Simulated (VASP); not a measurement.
## InSb (F-43m) under uniaxial stress along [001]

How do the elastic response and the band edges of InSb follow uniaxial stress along [001]?

Program: VASP 6.6.1. Level of theory: PBEsol; plane waves and PAW (In_d, Sb), in the first sound run; inputs show where later runs differ. Results are calculated unless marked as measured.

## (1) The starting structure

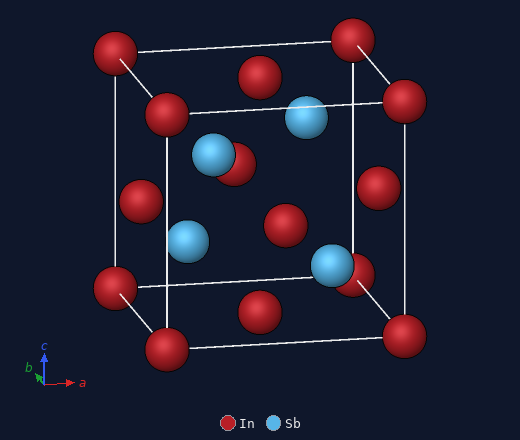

The starting structure, seen slightly off an axis (indium red, antimony blue). This picture shows the conventional cell, with its axes. Some periodic images of atoms are drawn too.

## (2) Relax the crystal, PBEsol

The series starts from the cell that this level prefers, so that zero strain is near zero stress.

This step took 2 runs in a row; the last is shown.

Level: PBEsol; plane waves and PAW (In_d, Sb).

File INCAR:

```
SYSTEM = InSb
PREC = Accurate
ENCUT = 450
EDIFF = 1E-07
NELM = 120
ISMEAR = 0
SIGMA = 0.02
LREAL = .FALSE.
ALGO = Normal
GGA = PS
NBANDS = 15
LASPH = .TRUE.
LORBIT = 11
LWAVE = .FALSE.
LCHARG = .FALSE.
KPAR = 16
IBRION = 2
NSW = 40
ISIF = 3
EDIFFG = -0.005
POTIM = 0.4
```

File POSCAR:

```
InSb
1.0
    0.0000000000      3.2608859926      3.2608859926
    3.2608859926      0.0000000000      3.2608859926
    3.2608859926      3.2608859926      0.0000000000
In Sb
1 1
Direct
    0.0000000000      0.0000000000      0.0000000000
    0.2500000000      0.2500000000      0.2500000000
```

File KPOINTS:

```
Automatic mesh
0
Gamma
8 8 8
0 0 0
```

The projector-augmented-wave data sets are In_d and Sb (PBE family, release 64).

Command:

```
mpirun -np 16 vasp_std
```

Log:

```text
[banner, memory and clock lines left out]
running   16 mpi-ranks, on    1 nodes
[...]
|                                                                             |
|           W    W    AA    RRRRR   N    N  II  N    N   GGGG   !!!           |
|           W    W   A  A   R    R  NN   N  II  NN   N  G    G  !!!           |
|           W    W  A    A  R    R  N N  N  II  N N  N  G       !!!           |
|           W WW W  AAAAAA  RRRRR   N  N N  II  N  N N  G  GGG   !            |
|           WW  WW  A    A  R   R   N   NN  II  N   NN  G    G                |
|           W    W  A    A  R    R  N    N  II  N    N   GGGG   !!!           |
|                                                                             |
|     For optimal performance we recommend to set                             |
|       NCORE = 2 up to number-of-cores-per-socket                            |
|     NCORE specifies how many cores store one orbital (NPAR=cpu/NCORE).      |
|     This setting can greatly improve the performance of VASP for DFT.       |
[...]
|     You enforced a specific xc type in the INCAR file but a different       |
|     [... a line on the potential file left out ...]
|     I HOPE YOU KNOW WHAT YOU ARE DOING!                                     |
|                                                                             |

 LDA part: xc-table for (Slater+PW92), standard interpolation
 POSCAR, INCAR and KPOINTS ok, starting setup
[...]
entering main loop
       N       E                     dE             d eps       ncg     rms          rms(c)
DAV:   1     0.109302008138E+03    0.10930E+03   -0.73916E+03   870   0.106E+03
DAV:   2    -0.525982121484E+00   -0.10983E+03   -0.10683E+03   919   0.277E+02
DAV:   3    -0.763874222157E+01   -0.71128E+01   -0.70817E+01  1108   0.755E+01
DAV:   4    -0.782722606881E+01   -0.18848E+00   -0.18838E+00  1080   0.143E+01
[...]
DAV:  11    -0.769585218264E+01   -0.21065E-04   -0.36290E-05   975   0.516E-02    0.226E-02
DAV:  12    -0.769585279660E+01   -0.61397E-06   -0.13049E-06  1070   0.963E-03    0.597E-03
DAV:  13    -0.769585275064E+01    0.45963E-07   -0.60730E-07  1024   0.604E-03
   1 F= -.76958528E+01 E0= -.76958226E+01  d E =-.769585E+01
[...]
reached required accuracy - stopping structural energy minimisation
```

It took 4.4 s on 16 MPI ranks of Intel Xeon Platinum 8559C (Emerald Rapids), shared host; peak memory 3.2 GiB; 55 s of CPU time.

Lines that name or quote the potential files are left out of all logs, and their timing lines are given in words.

OUTCAR, selected parts (step 2):

```text
  Total       -0.0015933     -0.0015933     -0.0015933     -0.0000000      0.0000000     -0.0000000
  in kB       -0.0368094     -0.0368094     -0.0368094     -0.0000000      0.0000000     -0.0000000
  external PRESSURE =      -0.0368094 kB  Pullay stress =       0.0000000 kB

 POSITION                                       TOTAL-FORCE (eV/Angst)
 -----------------------------------------------------------------------------------
      0.00000      0.00000      0.00000        -0.000000     -0.000000      0.000000
      1.63044      1.63044      1.63044         0.000000      0.000000     -0.000000
 -----------------------------------------------------------------------------------
    total drift:                               -0.000000     -0.000000     -0.000000

  FREE ENERGIE OF THE ION-ELECTRON SYSTEM (eV)
  ---------------------------------------------------
  free  energy   TOTEN  =        -7.6958527506 eV

  energy  without entropy=       -7.6957924919  energy(sigma->0) =       -7.69582262

 reached required accuracy - stopping structural energy minimisation

[... 3 further parts left out ...]
[key lines of the parts left out:]
E-fermi :   4.7638
```

Read from the output:

```
energy(sigma→0) of the program : -7.6958 eV
stress, compression positive   : xx, yy, zz 0.00, 0.00, 0.00 GPa
volume                         : 69.348 Å³
ionic steps                    : 1
```

## (3) Strain across the axis, PBEsol

One member in full: the axis is strained by 2 %, and the two directions across it are strained alike until their mean stress is under 0.012 GPa or five steps are spent.

This step took 3 runs, each at a new trial strain with the atoms of the one before; the last is shown.

Level: PBEsol; plane waves and PAW (In_d, Sb); cell typed or built by script.

Edit INCAR of step 2 so:

```diff
@@ -15,7 +15,7 @@
 LCHARG = .FALSE.
-KPAR = 16
-IBRION = 2
-NSW = 40
-ISIF = 3
-EDIFFG = -0.005
-POTIM = 0.4
+KPAR = 4
+IBRION = 1
+NSW = 25
+ISIF = 2
+EDIFFG = -0.004
+POTIM = 0.3
```

File POSCAR:

```
InSb
1.0
    0.0000000000      3.2381761130      3.3261037120
    3.2381761130      0.0000000000      3.3261037120
    3.2381761130      3.2381761130      0.0000000000
In Sb
1 1
Direct
    0.0000000000      0.0000000000      0.0000000000
    0.2500000000      0.2500000000      0.2500000000
```

KPOINTS is that of step 2.

Command:

```
mpirun -np 4 vasp_std
```

Log:

```text
[banner, memory and clock lines left out]
running    4 mpi-ranks, on    1 nodes
[...]
[... a notice as in an earlier step ...]

 LDA part: xc-table for (Slater+PW92), standard interpolation
 POSCAR, INCAR and KPOINTS ok, starting setup
[...]
entering main loop
       N       E                     dE             d eps       ncg     rms          rms(c)
DAV:   1     0.105430936612E+03    0.10543E+03   -0.72533E+03  1778   0.105E+03
DAV:   2    -0.983292412727E+00   -0.10641E+03   -0.10328E+03  1924   0.269E+02
DAV:   3    -0.764503478493E+01   -0.66617E+01   -0.66386E+01  2246   0.735E+01
DAV:   4    -0.782359211955E+01   -0.17856E+00   -0.17848E+00  2132   0.141E+01
[...]
DAV:  11    -0.769266046666E+01   -0.20725E-04   -0.37005E-05  2064   0.518E-02    0.224E-02
DAV:  12    -0.769266109724E+01   -0.63058E-06   -0.12814E-06  2278   0.878E-03    0.586E-03
DAV:  13    -0.769266106480E+01    0.32444E-07   -0.62365E-07  2162   0.637E-03
   1 F= -.76926611E+01 E0= -.76926390E+01  d E =-.769266E+01
 BRION: g(F)=  0.145E-46 g(S)=  0.000E+00
 reached required accuracy - stopping structural energy minimisation
```

Elapsed: 6.6 s, on 4 MPI ranks; peak memory 0.81 GiB; 23 s of CPU time.

Parts of OUTCAR (step 3):

```text
  Total        0.0001817      0.0001817     -0.3365231      0.0000000      0.0000000      0.0000000
  in kB        0.0041736      0.0041736     -7.7296308      0.0000000      0.0000000      0.0000000
  external PRESSURE =      -2.5737612 kB  Pullay stress =       0.0000000 kB

 POSITION                                       TOTAL-FORCE (eV/Angst)
 -----------------------------------------------------------------------------------
      0.00000      0.00000      0.00000        -0.000000     -0.000000      0.000000
      1.61909      1.61909      1.66305         0.000000      0.000000      0.000000
 -----------------------------------------------------------------------------------
    total drift:                               -0.000000     -0.000000     -0.000000

  FREE ENERGIE OF THE ION-ELECTRON SYSTEM (eV)
  ---------------------------------------------------
  free  energy   TOTEN  =        -7.6926610648 eV

  energy  without entropy=       -7.6926169875  energy(sigma->0) =       -7.69263903

[... 1 part as in an earlier step ...]

[... 3 further parts left out ...]
[key lines of the parts left out:]
E-fermi :   4.7428
```

This run gave:

- energy(sigma→0) of the program: -7.6926 eV
- stress, compression positive: xx, yy, zz 0.00, 0.00, -0.77 GPa
- ionic steps: 1

## (4) Band edges, HSE06

Short lines in KPOINTS_OPT sample the zone centre along and across the axis, for masses, and the other valleys.

Level: HSE06; plane waves and PAW (In_d, Sb); cell typed or built by script.

File INCAR:

```
SYSTEM = InSb
PREC = Accurate
ENCUT = 450
EDIFF = 1E-06
NELM = 100
ISMEAR = 0
SIGMA = 0.02
LREAL = .FALSE.
ALGO = Normal
LHFCALC = .TRUE.
AEXX = 0.25
GGA = PE
HFSCREEN = 0.2
LASPH = .TRUE.
NBANDS = 14
PRECFOCK = Fast
LWAVE = .FALSE.
LCHARG = .FALSE.
KPAR = 4
```

POSCAR is that of step 3.

File KPOINTS:

```
Automatic mesh
0
Gamma
4 4 4
0 0 0
```

File KPOINTS_OPT:

```
Line mode
6
Line-mode
Reciprocal
  0.00000000   0.00000000   0.00000000
  0.02646829   0.02646829  -0.00000000

  0.00000000   0.00000000   0.00000000
 -0.00000000  -0.02576859  -0.02576859

  0.31000000   0.31000000   0.00000000
  0.50000000   0.50000000   0.00000000

  0.00000000   0.31000000   0.31000000
  0.00000000   0.50000000   0.50000000

  0.45000000   0.45000000   0.45000000
  0.50000000   0.50000000   0.50000000

  0.45000000   0.00000000   0.00000000
  0.50000000   0.00000000   0.00000000

  0.42500000   0.42500000   0.00000000
  0.42500000   0.45076859   0.02576859

  0.50000000   0.50000000   0.50000000
  0.48177886   0.51822114   0.50000000
```

Command:

```
mpirun -np 4 vasp_std
```

Log:

```text
[banner, memory and clock lines left out]
running    4 mpi-ranks, on    1 nodes
[...]
LDA part: xc-table for (Slater+PW92), standard interpolation
 found WAVECAR, reading the header
 POSCAR, INCAR and KPOINTS ok, starting setup
[...]
reading WAVECAR
 the WAVECAR file was read successfully
 initial charge from wavefunction
 entering main loop
       N       E                     dE             d eps       ncg     rms          rms(c)
DAV:   1    -0.834827740181E+01   -0.83483E+01   -0.22317E+00   442   0.141E+01    0.183E+01
DAV:   2    -0.836811336838E+01   -0.19836E-01   -0.63782E-02   434   0.217E+00    0.122E+01
DAV:   3    -0.836625365805E+01    0.18597E-02   -0.57998E-03   564   0.966E-01    0.767E+00
DAV:   4    -0.836546029777E+01    0.79336E-03   -0.50729E-04   444   0.295E-01    0.459E+00
[...]
DAV:  10    -0.836517058876E+01   -0.21856E-05   -0.58155E-07   302   0.634E-03    0.204E-01
DAV:  11    -0.836517188561E+01   -0.12969E-05   -0.34176E-07   278   0.463E-03    0.120E-01
DAV:  12    -0.836517287989E+01   -0.99427E-06   -0.15190E-07   254   0.320E-03
   1 F= -.83651729E+01 E0= -.83651729E+01  d E =-.140613E-18
 Start KPOINTS_OPT (optional k-point list driver)
k-point batch [1-13\48]
       N       E                     dE             ncg
DAV:   1     0.538596242209E+03   -0.14413E+03      364
DAV:   2    -0.125029131165E+04   -0.17889E+04      376
DAV:   3    -0.139159634359E+04   -0.14131E+03      466
DAV:   4    -0.139923641381E+04   -0.76401E+01      408
DAV:   5    -0.139941052369E+04   -0.17411E+00      514
DAV:   6    -0.139941300808E+04   -0.24844E-02      474
DAV:   7    -0.139941307582E+04   -0.67744E-04      508
DAV:   8    -0.139941307677E+04   -0.95288E-06      338
[...]
k-point batch [40-48\48]
       N       E                     dE             ncg
DAV:   1     0.213830882326E+04   -0.42343E+04      252
DAV:   2     0.957472608130E+03   -0.11808E+04      264
DAV:   3     0.869437177191E+03   -0.88035E+02      306
DAV:   4     0.866388480248E+03   -0.30487E+01      346
DAV:   5     0.866279024930E+03   -0.10946E+00      396
DAV:   6     0.866276375632E+03   -0.26493E-02      372
DAV:   7     0.866276316097E+03   -0.59535E-04      390
DAV:   8     0.866276315233E+03   -0.86365E-06      272
```

Run time: 3.7 min. Hardware: 4 MPI ranks; peak memory 1.2 GiB.

OUTCAR, selected parts (step 4):

```text
  LATTYP: Found a body centered tetragonal cell.
 ALAT       =     4.5794725764
 C/A-ratio  =     1.4526143160

 Subroutine GETGRP returns: Found  8 space group operations
 (whereof  8 operations were pure point group operations)

The static configuration has the point symmetry D_2d.

 Found     13 irreducible k-points:

   k-points           NKPTS =     13   k-points in BZ     NKDIM =     64   number of bands    NBANDS=     14

   dimension x,y,z NGX =    32 NGY =   32 NGZ =   32
   dimension x,y,z NGXF=    64 NGYF=   64 NGZF=   64

   ENCUT  =  450.0 eV  33.07 Ry    5.75 a.u.   8.03  8.03  7.92*2*pi/ulx,y,z

   NELECT =      18.0000    total number of electrons

  exchange ACFDT corr.  =         0.00000000  see jH, gK, PRB 81, 115126

 E-fermi :   4.6134

 k-point     1 :       0.0000    0.0000    0.0000
  band No.  band energies     occupation
    ...
      5     -11.8263      2.00000
      6      -7.0987      2.00000
      7       4.3481      2.00000
      8       4.4943      2.00000
      9       4.4943      2.00000
     10       4.8500      0.00000
     11       8.0900      0.00000
     12       8.0900      0.00000
     13       8.1542      0.00000
     14      11.0258      0.00000

 k-point     2 :       0.2500   -0.0000    0.0000
  band No.  band energies     occupation
    ...
      5     -11.8259      2.00000
      6      -6.5251      2.00000
      7       0.6966      2.00000
      8       3.7655      2.00000
      9       3.9119      2.00000
     10       5.9273      0.00000
     11       8.8444      0.00000
     12       8.8885      0.00000
     13       9.9276      0.00000
     14      12.1512      0.00000

 POSITION                                       TOTAL-FORCE (eV/Angst)
 -----------------------------------------------------------------------------------
      0.00000      0.00000      0.00000         0.000000      0.000000      0.000000
      1.61909      1.61909      1.66305        -0.000000     -0.000000     -0.000000
 -----------------------------------------------------------------------------------
    total drift:                               -0.000003     -0.000003     -0.000001

  FREE ENERGIE OF THE ION-ELECTRON SYSTEM (eV)
  ---------------------------------------------------
  free  energy   TOTEN  =        -8.3651728799 eV

  energy  without entropy=       -8.3651728799  energy(sigma->0) =       -8.36517288

[... 1 part as in an earlier step ...]

[... 7 further parts left out ...]
```

This run gave:

- energy(sigma→0) of the program: -8.3652 eV

## (5) The table

Hybrid runs start from orbitals of a short PBEsol run, not shown.

The other members went through these steps as far as the tables show, with the same cutoff and, step by step, the same mesh; 41 runs are not shown. The session took 2.6 core hours (wall time by ranks) on a shared machine.

```
strain along the axis (%)  strain across the axis (%)  stress along the axis, tension positive (GPa)  energy above the unstrained row (meV/atom)
                   -2.000                       0.730                                         -0.692                                       1.470
                   -1.500                       0.549                                         -0.516                                       0.805
                   -1.000                       0.368                                         -0.335                                       0.343
                   -0.500                       0.184                                         -0.158                                       0.079
                        0                       0.000                                          0.004                                       0.000
                    0.500                      -0.198                                          0.166                                       0.086
                    1.000                      -0.359                                          0.370                                       0.375
                    1.500                      -0.528                                          0.569                                       0.876
                    2.000                      -0.696                                          0.773                                       1.592
```

Slopes at zero strain, from cubics through all rows: strain ratio -0.368, stress over strain 35 GPa.

[end of part 1 of 2]

[Lines on the potential files, build, host, timing and source positions are cut from VASP's logs without a mark.]

[Logs are printed without paths, hosts, clocks, repeated set-up lines and the standing remarks that a program may print on its own settings, such as how far it seeks lower states.]

[Hosts, paths, dates, database ids (printed as entryN), source tags and the programs' standing remarks are cut or masked in the printed files.]

[In band tables of VASP the shares of atoms and orbitals are scaled to a sum of 1 inside the atoms' spheres.]
